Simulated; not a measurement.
# I on Mo(110): change of the work function

How does one ordered layer of I (hollow site) change the work function of Mo(110), and what dipole does each adsorbate carry?

Main program and level: unnamed code; plane-wave DFT, PBE, built-in PAW.

### 1. The starting structure

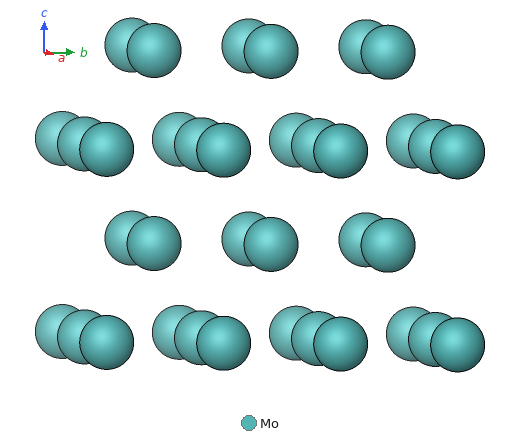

The starting structure, seen from the side, with the c axis up (molybdenum teal). 2×3×1 cells are drawn. Some periodic images of atoms are drawn too.

The cell holds 4 atoms: 4 Mo. Cell: a = 2.728 Å, b = 2.728 Å, c = 24.682 Å, α = 90.0°, β = 90.0°, γ = 70.5°. Vacuum lies along c.

Coordinates:

```cif
data_structure
_symmetry_space_group_name_H-M 'P 1'
_symmetry_Int_Tables_number 1
_cell_length_a 2.7280
_cell_length_b 2.7280
_cell_length_c 24.6822
_cell_angle_alpha 90.000
_cell_angle_beta 90.000
_cell_angle_gamma 70.529
_cell_volume 173.18
loop_
_atom_site_label
_atom_site_type_symbol
_atom_site_fract_x
_atom_site_fract_y
_atom_site_fract_z
_atom_site_occupancy
Mo1 Mo 0.00000 0.00000 0.36464 1
Mo2 Mo 0.50000 0.50000 0.45488 1
Mo3 Mo 0.00000 0.00000 0.54512 1
Mo4 Mo 0.50000 0.50000 0.63536 1
```

### 2. The clean slab

The bare slab comes first, as the zero from which every change is counted. The two lowest layers are held at bulk places and the upper ones relax. The dipole correction removes the false field that a one-sided slab makes across the periodic vacuum, so each face gets a flat vacuum level of its own.

Input file input.yaml:

```yaml
crystal:
  lattice:
    - [2.2273863607, -1.575, 0.0]
    - [2.2273863607, 1.575, 0.0]
    - [0.0, 0.0, 24.6821590822]
  atoms:
    - { symbol: Mo, position: [0.0, 0.0, 0.3646358477] }
    - { symbol: Mo, position: [0.5, 0.5, 0.4548786159] }
    - { symbol: Mo, position: [0.0, 0.0, 0.5451213841] }
    - { symbol: Mo, position: [0.5, 0.5, 0.6353641523] }
kpoints:
  mp_grid: { grid: [12, 12, 1] }
hamiltonian:
  xc: pbe
scf:
  occupations: { method: fermi_dirac, width: 0.1 }
  convergence: { dr2_threshold: 1.0e-08 }
efield:
  axis: 3
  dipole_correction: true
  ramp_position: 0.97
  ramp_width: 0.06
relax:
  f_tol: 0.02
  max_steps: 60
  constraints: [{ sites: [0, 1] }]
output:
  write_potential: true
  write_density: true
  volumetric_format: npy
```

Started as:

```console
$ dft run input.yaml --threads 4 --pin off --max-ram 6144MiB --backend cpu --events-out ev --progress --plain --runs-dir out
```

Numbers of over 12 decimals in the logs are rounded to 6 here.

Output:

```text
Engine: dft, aarch64-unknown-linux-gnu
Pseudopotentials: kind: paw
Pseudopotential: Mo, paw, valence charge 14, recommended cutoff 420 eV (normal), Mo.paw
Functional definition: PBE
  parameter kappa = 0.804
  parameter beta = 0.066725
  exchange = pbe_x(kappa = kappa, mu = beta*pi^2/3)
  correlation = pbe_c(beta = beta)
Crystal: 4 atoms, lattice volume = 173.177 Å³
Basis set: ecut = 420 eV, 3445 PW (Γ), exchange–correlation on 40×40×360 points (8 copies of the dense FFT grid, shifted against one another)
Bands: 34, of which v1, the nominal top of the filled ones, is band 28 counted from 1 (27 counted from 0)
Symmetry: 4 space group operations
k-points: 43 of 144
Non-local potential: Mo, projectors of the file, l = 0: 3, l = 1: 2, l = 2: 2, l = 3: 1
PAW form: soft (Blöchl's): semilocal exchange-correlation on the pseudo side does not see the compensation charge
PAW one-centre angular grid: Mo, 590 points (default); XC on 64 Gauss nodes
Initial density: superposition of atomic densities (neutral atoms: chi_scale 0, normalization atom), corrected by the library's trained network
Initial wavefunctions: pseudopotential atomic-orbital guess
Functional: x = pbe(κ = 0.804, μ = 0.219515), c = pbe(β = 0.066725)
SCF iter   1: F=—  HF=-19821.647128 eV  |F-HF|=—  |Δ(HF+E_count)|=         —  Δρ=3.78e-3  dr2=1.40e-1  ethr=1.77e-3  p=-0.000 e·Å  D=-4.77e-14 V/Å  ΔV_dip=0.00 eV  dr2_dipole=1.17e-6  V_vac-E_F(+/−)=4.86/4.86 eV  ⟨swp⟩=8.9  Hψ=15645  notcnv=0  defer=5
efield: sawtooth ramp at fractional position 0.9700 (set: `efield.ramp_position`, or a place that a band, a saddle search or an elastic batch's reference lends), width 0.0600; the density the first Hamiltonian is built on has a dipole p = -0.000 e·Å; the dipole correction subtracts the counter field D = -4.77e-14 V/Å, which shifts the + side's vacuum level by +0.00 eV against the − side's; the planar-averaged density in the ramp window peaks in size at 1.4e-5 e/Å³
automatic band count: the SCF goes on with 40 bands, as 34 were too few: the levels above may hold too much charge
preconditioner: auto → LDOS  [metal: Δε(μ)=0.026 eV  Ē_g=5.170 eV  σ=0.100 eV  W_gap=0.07  n_scr=16 (ndim 8)  ℏωp=13.8 eV  f_vac=0.563  D(μ)=3.57/eV (n_scr^D=14)  β→1.0]
SCF iter   2: F=—  HF=-19821.643445 eV  |F-HF|=—  |Δ(HF+E_count)|=   3.68e-3  Δρ=1.93e-3  dr2=1.96e-2  ethr=2.50e-4  p=0.000 e·Å  D=4.94e-6 V/Å  ΔV_dip=-0.00 eV  dr2_dipole=1.04e-6  V_vac-E_F(+/−)=4.70/4.70 eV  ⟨swp⟩=2.1  Hψ=2763  notcnv=0  defer=21
SCF iter   3: F=—  HF=-19821.641432 eV  |F-HF|=—  |Δ(HF+E_count)|=   2.01e-3  Δρ=5.02e-4  dr2=1.45e-3  ethr=3.50e-5  p=0.000 e·Å  D=3.71e-6 V/Å  ΔV_dip=-0.00 eV  dr2_dipole=1.26e-7  V_vac-E_F(+/−)=4.72/4.72 eV  ⟨swp⟩=2.2  Hψ=2388  notcnv=0  defer=21
SCF iter   4: F=—  HF=-19821.641192 eV  |F-HF|=—  |Δ(HF+E_count)|=   2.41e-4  Δρ=1.36e-4  dr2=7.48e-5  ethr=2.60e-6  p=0.000 e·Å  D=1.73e-6 V/Å  ΔV_dip=-0.00 eV  dr2_dipole=3.26e-8  V_vac-E_F(+/−)=4.71/4.71 eV  ⟨swp⟩=3.0  Hψ=2598  notcnv=0  defer=21
SCF iter   5: F=—  HF=-19821.641212 eV  |F-HF|=—  |Δ(HF+E_count)|=   2.06e-5  Δρ=3.96e-5  dr2=6.14e-6  ethr=1.34e-7  p=0.000 e·Å  D=1.84e-7 V/Å  ΔV_dip=-0.00 eV  dr2_dipole=7.59e-10  V_vac-E_F(+/−)=4.70/4.70 eV  ⟨swp⟩=2.6  Hψ=2473  notcnv=0  defer=21
SCF iter   6: F=—  HF=-19821.641292 eV  |F-HF|=—  |Δ(HF+E_count)|=   7.97e-5  Δρ=1.55e-5  dr2=8.69e-7  ethr=1.10e-8  p=-0.000 e·Å  D=-9.75e-8 V/Å  ΔV_dip=0.00 eV  dr2_dipole=2.59e-12  V_vac-E_F(+/−)=4.70/4.70 eV  ⟨swp⟩=2.1  Hψ=2413  notcnv=0  defer=21
SCF iter   7: F=—  HF=-19821.641293 eV  |F-HF|=—  |Δ(HF+E_count)|=   4.78e-7  Δρ=4.02e-6  dr2=7.38e-8  ethr=1.55e-9  p=-0.000 e·Å  D=-1.25e-7 V/Å  ΔV_dip=0.00 eV  dr2_dipole=3.69e-11  V_vac-E_F(+/−)=4.69/4.69 eV  ⟨swp⟩=2.1  Hψ=2303  notcnv=0  defer=21
SCF iter   8: F=-19821.641293 eV  HF=-19821.641293 eV  |F-HF|=4.27e-9  |Δ(HF+E_count)|=   8.39e-8  Δρ=1.47e-6  dr2=6.62e-9  ethr=1.79e-11  p=-0.000 e·Å  D=-2.43e-8 V/Å  ΔV_dip=0.00 eV  dr2_dipole=1.83e-12  V_vac-E_F(+/−)=4.69/4.69 eV  ⟨swp⟩=10.7  Hψ=11440  notcnv=0
SCF 1 converged in 8 iterations: F = -19821.641293 eV  dr2 = 6.62e-9
  greatest PAW one-centre occupation: 0.998 electrons in one spin orbital (limit 2), on the Mo atom at site 0 (counted from 0), in its partial waves of l = 0
relax step   1: F+E_penalty+E_count = -19821.64129266 eV  Δ(F+E_penalty+E_count) = +0.000e0 eV  max|allowed force component| = 6.071e-1 eV/Å  Δτ_max = 0.0000 Å  (8 SCF iters, accepted)
Bands: 40, of which v1, the nominal top of the filled ones, is band 28 counted from 1 (27 counted from 0)
Initial density: handed on by an earlier stage of this run
Initial wavefunctions: those handed on with the density
iter 1 solved again at ethr=6.81e-4 eV; its pass at ethr=3.10e-3 eV (dr2=3.81e-1 eV) is discarded
SCF iter   1: F=—  HF=-19821.655302 eV  |F-HF|=—  |Δ(HF+E_count)|=         —  Δρ=9.01e-3  dr2=3.79e-1  ethr=6.81e-4  p=0.000 e·Å  D=7.11e-7 V/Å  ΔV_dip=-0.00 eV  dr2_dipole=2.16e-3  V_vac-E_F(+/−)=4.71/4.71 eV  ⟨swp⟩=1.6  Hψ=6582  notcnv=0  defer=26
efield: sawtooth ramp at fractional position 0.9700 (set: `efield.ramp_position`, or a place that a band, a saddle search or an elastic batch's reference lends), width 0.0600; the density the first Hamiltonian is built on has a dipole p = 0.000 e·Å; the dipole correction subtracts the counter field D = 7.11e-7 V/Å, which shifts the + side's vacuum level by -0.00 eV against the − side's; the planar-averaged density in the ramp window peaks in size at 3.6e-6 e/Å³
preconditioner: auto → LDOS  [metal: Δε(μ)=0.032 eV  Ē_g=5.280 eV  σ=0.100 eV  W_gap=0.08  n_scr=16 (ndim 8)  ℏωp=13.8 eV  f_vac=0.569  D(μ)=3.64/eV (n_scr^D=14)  β→1.0]
SCF iter   2: F=—  HF=-19821.637650 eV  |F-HF|=—  |Δ(HF+E_count)|=   1.77e-2  Δρ=4.01e-3  dr2=1.08e-1  ethr=6.78e-4  p=0.007 e·Å  D=7.44e-3 V/Å  ΔV_dip=-0.18 eV  dr2_dipole=1.22e-3  V_vac-E_F(+/−)=4.51/4.69 eV  ⟨swp⟩=2.3  Hψ=2710  notcnv=0  defer=26
SCF iter   3: F=—  HF=-19821.629266 eV  |F-HF|=—  |Δ(HF+E_count)|=   8.38e-3  Δρ=1.79e-3  dr2=1.82e-2  ethr=1.92e-4  p=0.006 e·Å  D=6.37e-3 V/Å  ΔV_dip=-0.16 eV  dr2_dipole=2.87e-4  V_vac-E_F(+/−)=4.55/4.71 eV  ⟨swp⟩=2.4  Hψ=3010  notcnv=0  defer=26
SCF iter   4: F=—  HF=-19821.625514 eV  |F-HF|=—  |Δ(HF+E_count)|=   3.75e-3  Δρ=4.20e-4  dr2=7.00e-4  ethr=3.26e-5  p=0.007 e·Å  D=7.29e-3 V/Å  ΔV_dip=-0.18 eV  dr2_dipole=1.75e-5  V_vac-E_F(+/−)=4.52/4.70 eV  ⟨swp⟩=3.0  Hψ=2790  notcnv=0  defer=26
[...]
SCF iter   2: F=—  HF=-19821.665870 eV  |F-HF|=—  |Δ(HF+E_count)|=   3.93e-3  Δρ=2.32e-3  dr2=4.41e-2  ethr=1.98e-4  p=0.006 e·Å  D=6.20e-3 V/Å  ΔV_dip=-0.15 eV  dr2_dipole=3.08e-3  V_vac-E_F(+/−)=4.55/4.71 eV  ⟨swp⟩=2.0  Hψ=2812  notcnv=0  defer=26
SCF iter   3: F=—  HF=-19821.662933 eV  |F-HF|=—  |Δ(HF+E_count)|=   2.94e-3  Δρ=8.29e-4  dr2=4.40e-3  ethr=7.87e-5  p=0.006 e·Å  D=6.03e-3 V/Å  ΔV_dip=-0.15 eV  dr2_dipole=6.38e-4  V_vac-E_F(+/−)=4.55/4.70 eV  ⟨swp⟩=2.0  Hψ=2291  notcnv=0  defer=26
SCF iter   4: F=—  HF=-19821.662283 eV  |F-HF|=—  |Δ(HF+E_count)|=   6.51e-4  Δρ=2.74e-4  dr2=4.17e-4  ethr=7.86e-6  p=0.005 e·Å  D=5.31e-3 V/Å  ΔV_dip=-0.13 eV  dr2_dipole=6.02e-5  V_vac-E_F(+/−)=4.57/4.70 eV  ⟨swp⟩=3.5  Hψ=3106  notcnv=0  defer=26
SCF iter   5: F=—  HF=-19821.662246 eV  |F-HF|=—  |Δ(HF+E_count)|=   3.68e-5  Δρ=7.82e-5  dr2=1.95e-5  ethr=7.45e-7  p=0.005 e·Å  D=5.03e-3 V/Å  ΔV_dip=-0.12 eV  dr2_dipole=1.51e-6  V_vac-E_F(+/−)=4.57/4.70 eV  ⟨swp⟩=2.5  Hψ=2546  notcnv=0  defer=26
SCF iter   6: F=—  HF=-19821.662253 eV  |F-HF|=—  |Δ(HF+E_count)|=   7.25e-6  Δρ=2.97e-5  dr2=1.84e-6  ethr=3.47e-8  p=0.005 e·Å  D=4.92e-3 V/Å  ΔV_dip=-0.12 eV  dr2_dipole=6.05e-9  V_vac-E_F(+/−)=4.57/4.70 eV  ⟨swp⟩=2.1  Hψ=2333  notcnv=0  defer=26
SCF iter   7: F=—  HF=-19821.662328 eV  |F-HF|=—  |Δ(HF+E_count)|=   7.45e-5  Δρ=1.27e-5  dr2=5.17e-7  ethr=3.28e-9  p=0.005 e·Å  D=4.84e-3 V/Å  ΔV_dip=-0.12 eV  dr2_dipole=2.83e-8  V_vac-E_F(+/−)=4.58/4.70 eV  ⟨swp⟩=2.1  Hψ=2436  notcnv=0  defer=26
SCF iter   8: F=—  HF=-19821.662328 eV  |F-HF|=—  |Δ(HF+E_count)|=   8.29e-8  Δρ=2.78e-6  dr2=3.22e-8  ethr=9.24e-10  p=0.005 e·Å  D=4.83e-3 V/Å  ΔV_dip=-0.12 eV  dr2_dipole=1.60e-9  V_vac-E_F(+/−)=4.58/4.70 eV  ⟨swp⟩=2.8  Hψ=3061  notcnv=0  defer=26
SCF iter   9: F=-19821.662328 eV  HF=-19821.662328 eV  |F-HF|=6.62e-9  |Δ(HF+E_count)|=   1.90e-8  Δρ=8.02e-7  dr2=1.26e-9  ethr=1.79e-11  p=0.005 e·Å  D=4.82e-3 V/Å  ΔV_dip=-0.12 eV  dr2_dipole=8.06e-15  V_vac-E_F(+/−)=4.58/4.70 eV  ⟨swp⟩=10.1  Hψ=11130  notcnv=0
SCF 3 converged in 9 iterations: F = -19821.662328 eV  dr2 = 1.26e-9
relax step   3: F+E_penalty+E_count = -19821.66232783 eV  Δ(F+E_penalty+E_count) = -2.104e-2 eV  max|allowed force component| = 1.718e-1 eV/Å  Δτ_max = 0.0695 Å  (9 SCF iters, accepted)
SCF iter   1: F=—  HF=-19821.663916 eV  |F-HF|=—  |Δ(HF+E_count)|=         —  Δρ=8.39e-4  dr2=3.50e-3  ethr=6.23e-5  p=0.005 e·Å  D=4.82e-3 V/Å  ΔV_dip=-0.12 eV  dr2_dipole=1.17e-4  V_vac-E_F(+/−)=4.57/4.69 eV  ⟨swp⟩=2.4  Hψ=3395  notcnv=0  defer=26
efield: sawtooth ramp at fractional position 0.9700 (set: `efield.ramp_position`, or a place that a band, a saddle search or an elastic batch's reference lends), width 0.0600; the density the first Hamiltonian is built on has a dipole p = 0.005 e·Å; the dipole correction subtracts the counter field D = 4.82e-3 V/Å, which shifts the + side's vacuum level by -0.12 eV against the − side's; the planar-averaged density in the ramp window peaks in size at 4.2e-6 e/Å³
preconditioner: auto → LDOS  [metal: Δε(μ)=0.010 eV  Ē_g=5.198 eV  σ=0.100 eV  W_gap=0.02  n_scr=16 (ndim 8)  ℏωp=13.8 eV  f_vac=0.567  D(μ)=3.47/eV (n_scr^D=14)  β→1.0]
SCF iter   2: F=—  HF=-19821.663778 eV  |F-HF|=—  |Δ(HF+E_count)|=   1.38e-4  Δρ=4.26e-4  dr2=1.37e-3  ethr=6.24e-6  p=0.004 e·Å  D=4.06e-3 V/Å  ΔV_dip=-0.10 eV  dr2_dipole=2.10e-5  V_vac-E_F(+/−)=4.60/4.70 eV  ⟨swp⟩=2.0  Hψ=2569  notcnv=0  defer=26
SCF iter   3: F=—  HF=-19821.663680 eV  |F-HF|=—  |Δ(HF+E_count)|=   9.75e-5  Δρ=1.70e-4  dr2=1.67e-4  ethr=2.44e-6  p=0.004 e·Å  D=4.18e-3 V/Å  ΔV_dip=-0.10 eV  dr2_dipole=3.14e-6  V_vac-E_F(+/−)=4.59/4.69 eV  ⟨swp⟩=2.0  Hψ=2242  notcnv=0  defer=26
SCF iter   4: F=—  HF=-19821.663648 eV  |F-HF|=—  |Δ(HF+E_count)|=   3.23e-5  Δρ=4.02e-5  dr2=5.53e-6  ethr=2.98e-7  p=0.004 e·Å  D=4.07e-3 V/Å  ΔV_dip=-0.10 eV  dr2_dipole=5.62e-7  V_vac-E_F(+/−)=4.60/4.70 eV  ⟨swp⟩=3.4  Hψ=3040  notcnv=0  defer=26
SCF iter   5: F=—  HF=-19821.663725 eV  |F-HF|=—  |Δ(HF+E_count)|=   7.67e-5  Δρ=1.23e-5  dr2=5.71e-7  ethr=9.88e-9  p=0.004 e·Å  D=3.99e-3 V/Å  ΔV_dip=-0.10 eV  dr2_dipole=4.19e-8  V_vac-E_F(+/−)=4.60/4.70 eV  ⟨swp⟩=2.7  Hψ=2627  notcnv=0  defer=26
SCF iter   6: F=—  HF=-19821.663725 eV  |F-HF|=—  |Δ(HF+E_count)|=   2.10e-7  Δρ=3.79e-6  dr2=5.79e-8  ethr=1.02e-9  p=0.004 e·Å  D=3.95e-3 V/Å  ΔV_dip=-0.10 eV  dr2_dipole=2.24e-9  V_vac-E_F(+/−)=4.60/4.70 eV  ⟨swp⟩=2.3  Hψ=2351  notcnv=0  defer=26
SCF iter   7: F=-19821.663725 eV  HF=-19821.663725 eV  |F-HF|=3.88e-9  |Δ(HF+E_count)|=   3.93e-8  Δρ=1.56e-6  dr2=8.52e-9  ethr=1.79e-11  p=0.004 e·Å  D=3.94e-3 V/Å  ΔV_dip=-0.10 eV  dr2_dipole=2.54e-10  V_vac-E_F(+/−)=4.60/4.70 eV  ⟨swp⟩=10.8  Hψ=11535  notcnv=0
SCF 4 converged in 7 iterations: F = -19821.663725 eV  dr2 = 8.52e-9
relax step   4: F+E_penalty+E_count = -19821.66372504 eV  Δ(F+E_penalty+E_count) = -1.397e-3 eV  max|allowed force component| = 6.160e-3 eV/Å  Δτ_max = 0.0105 Å  (7 SCF iters, accepted)
NSCF: frozen V_eff on 43 k-points
the band table was solved once a step of the walk had ended and its energy, with any forces and stress, was formed, with the checks that follow a solve (8320 applications of the Hamiltonian). They found nothing against the state; the energy, forces and stress were not computed again (output.eigenvalues in the input reference)
SCF converged after 7 iterations
Free energy (F): -19821.663725 eV
Harris-Foulkes:  -19821.663725 eV  (|F-HF|=3.88e-9)
Internal energy: -19821.546906 eV  (E = F + TS)
E sigma→0 (E₀):  -19821.605316 eV
Entropy (-TS):   -0.116819 eV (-29.205 meV/atom)
Fermi energy:    4.749028 eV
Dipole field:    D = 0.003959 V/Å  (p = 0.003789 e·Å, saw-weighted, corrected)
Work function:   Φ+ = 4.5981 eV   Φ− = 4.6959 eV
Levels:          The Fermi level and band energies are counted from a zero that moves with the ramp; work functions are not
--- Per-component energies (eV) ---
  E_band       = -1128.803101
  E_kinetic    = 1758.636077
  E_local      = -73076.344926  (includes V_loc(G=0)·N_el)
  E_nonlocal   = 573.008626
  E_hartree    = 35551.714988
  E_xc         = -730.509318
  E_vxc        = -911.323818  (∫ρ·V_xc dr)
  E_paw        = -12805.328642  (= ΣΔE_a)
  E_vpaw       = -576.218629  (= ΣTr[D̂ρ^β])
  E_aug_tail   = 0.000170  (compensation charges beyond the density's cutoff)
  E_efield     = 0.000007  (sawtooth field / dipole correction)
  E_vefield    = 0.002053  (∫n·V_field dr)
  E_ewald      = 28907.276112
  E_smearing   = -0.116819  (= −TS)
  E_closure    = -0.000000  (closes the sum)
  Σ components = -19821.663725   (vs F -19821.663725, Δ=0.00e0)
--- Forces (eV/Å), atoms counted from 1 ---
  atom   1  Mo     0.00000000     0.00000000     0.48968382
  atom   2  Mo     0.00000000    -0.00000000    -0.48732685
  atom   3  Mo     0.00000000    -0.00000000    -0.00615989
  atom   4  Mo     0.00000000     0.00000000     0.00374740
  max |Σ_I F_I| component: 5.55e-5 eV/Å
--- Band table (eV; the first three rows and the last of 43) ---
  k-point 0: bands = [... 24 lower, 3.2679, 3.3587, 3.5222, 3.7666, 4.8655, 5.1015, 5.8499, 5.9160, ... 8 higher]
  k-point 1: bands = [... 24 lower, 3.1262, 3.2374, 3.5562, 3.9741, 4.5550, 5.1890, 5.4643, 5.7715, ... 8 higher]
  k-point 2: bands = [... 24 lower, 2.9540, 3.0742, 3.7021, 3.9784, 4.4501, 4.6794, 5.6510, 5.7078, ... 8 higher]
  k-point 42: bands = [... 24 lower, 3.2412, 5.2680, 5.2859, 5.5507, 5.7353, 6.1980, 7.4154, 7.7054, ... 8 higher]
--- Relaxed structure (4 steps of the walk, 3 accepted, 0 SCFs on fresh bases) ---
  F+E_penalty+E_count = -19821.66372504 eV   max|allowed force component| = 6.160e-3 eV/Å
  atoms:
    - { symbol: Mo, position: [0.0, 0.0, 0.364636] }
    - { symbol: Mo, position: [0.500000, 0.500000, 0.454879] }
    - { symbol: Mo, position: [-3.9180990042764115e-19, 3.9180990042764115e-19, 0.546022] }
    - { symbol: Mo, position: [0.500000, 0.500000, 0.632974] }
```

Run time: 25 s. Hardware: 4 threads of Arm Neoverse V1, shared host; peak memory 0.59 GiB; 1.7 min of CPU time.

Relaxation path:

```csv
step,energy less that of the first step (eV),largest force component (eV/Å)
1,0.0000,0.6071
2,0.0156,0.8030
3,-0.0210,0.1718
4,-0.0224,0.0062
```

Relaxation step 2 was tried and not accepted.

The run keeps the 4 symmetry operations that it works with, so distortions that break them were not tested.

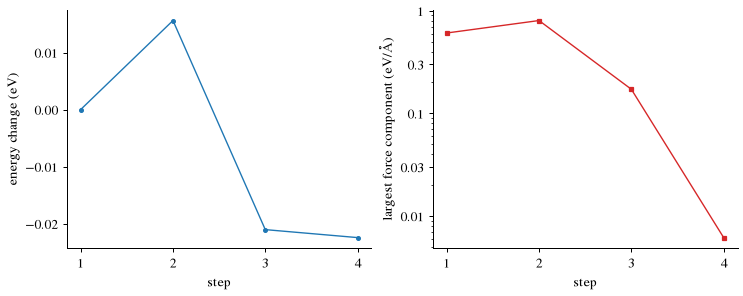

Energy and largest force along the relaxation.

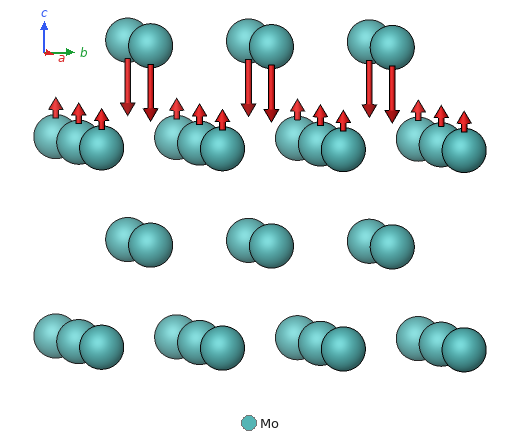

Displacements in the relaxation, exaggerated; the longest in the cell stands for 0.06 Å. 2×3×1 cells are drawn. Some periodic images of atoms are drawn too.

The atoms that moved most (Å):

```csv
atom,dx,dy,dz,length
Mo4,0.000,0.000,-0.059,0.059
Mo3,0.000,0.000,0.022,0.022
```

This step gave:

```
energy at zero smearing        : -19821.6053 eV
work function, upper face      : 4.598 eV
work function, lower face      : 4.696 eV
dipole along the normal        : 0.003789 e·Å
step between the vacuum levels : -0.09771 eV
```

Running mean over 2.227 Å of the planar mean; the ramp of the sawtooth is left out. Electron's electrostatic potential energy less the Fermi level against z:

```csv
z (Å),electron's electrostatic potential energy less the Fermi level (eV)
4,4.69
5,4.68
6,4.55
7,3.21
8,-5.98
9,-12.4
10,-12.7
11,-12.9
12,-12.7
13,-12.8
14,-13.4
15,-13.3
16,-11.5
17,-1.49
18,3.99
19,4.54
20,4.59
21,4.60
```

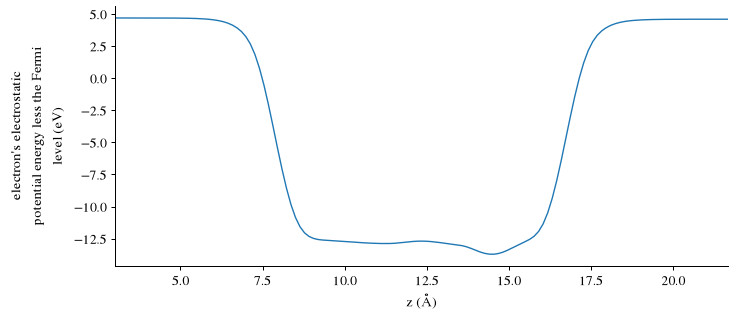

Electron's electrostatic potential energy less the Fermi level against z.

The relaxation took 4 steps and lowered the energy by 0.022 eV; the largest force on the free atoms ends at 0.0062 eV/Å.

The work function of the upper face is 4.60 eV.

[end of part 1 of 2]

[Logs are printed without paths, hosts, clocks, repeated set-up lines and the standing remarks that a program may print on its own settings, such as how far it seeks lower states.]

[Hosts, paths, dates, database ids (printed as entryN), source tags and the programs' standing remarks are cut or masked in the printed files.]

[Maps of the electrostatic potential energy from the program leave out the sawtooth potential of an applied field or a dipole correction, so their vacuum need not be flat; planar profiles and work functions include it.]
